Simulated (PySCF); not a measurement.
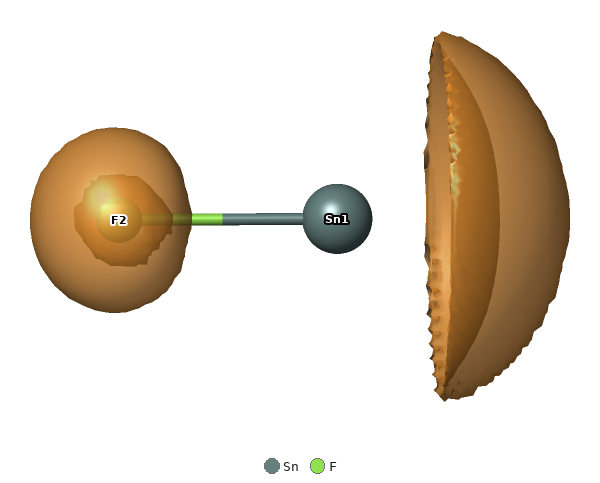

*SnF (charge +1). Isosurface of the electron localisation function at 0.75 (orange), seen from one side. Only the valence region is drawn (cores and ρ < 0.01 e/Å³ removed).*

Theory: PBE0/x2c-SVPall, spin-free X2C-1e, Gaussian nucleus, at a bond length of 1.907 Å (PySCF 2.14.0).

Identify the bonds, lone pairs and shells in this picture.

At this value the surface marks out one lobe on Sn, pointing away from the bonds (lone pairs) and one region wrapped around F (its valence shell).

Values along some short contacts:
Sn–F (1.91 Å): the ELF peaks at about 0.85 in the valence shell of F, 0.5 Å from its nucleus, and drops to about 0.10 between the two atoms.
